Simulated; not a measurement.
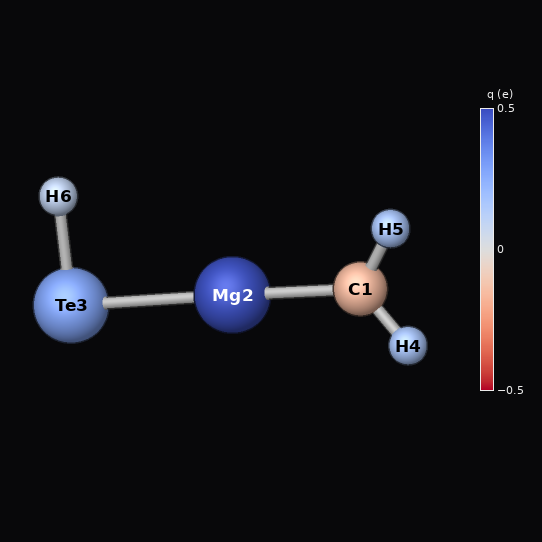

Atoms are coloured by their Mulliken charges. The species has charge +1 and is a spin singlet. The computed structure is the end point of a PBE-D4/def2-SVP optimisation. No frequency run is at hand to confirm it as a minimum. Method: RKS PBE-D4/def2-SVP, core potentials on Te.

Give the Mulliken charges atom by atom.

| atom | value (e) |
| --- | --- |
| C1 | −0.15 |
| Mg2 | 0.48 |
| Te3 | 0.27 |
| H4 | 0.16 |
| H5 | 0.16 |
| H6 | 0.09 |

Mulliken values depend strongly on the basis set and can even reverse the polarity of a bond.

Time and hardware: the run behind this (6 atoms in its input) took 19 s (wall time) on 2 threads of Arm Neoverse V1. The host was shared, so the time is rough. The program was a development build.
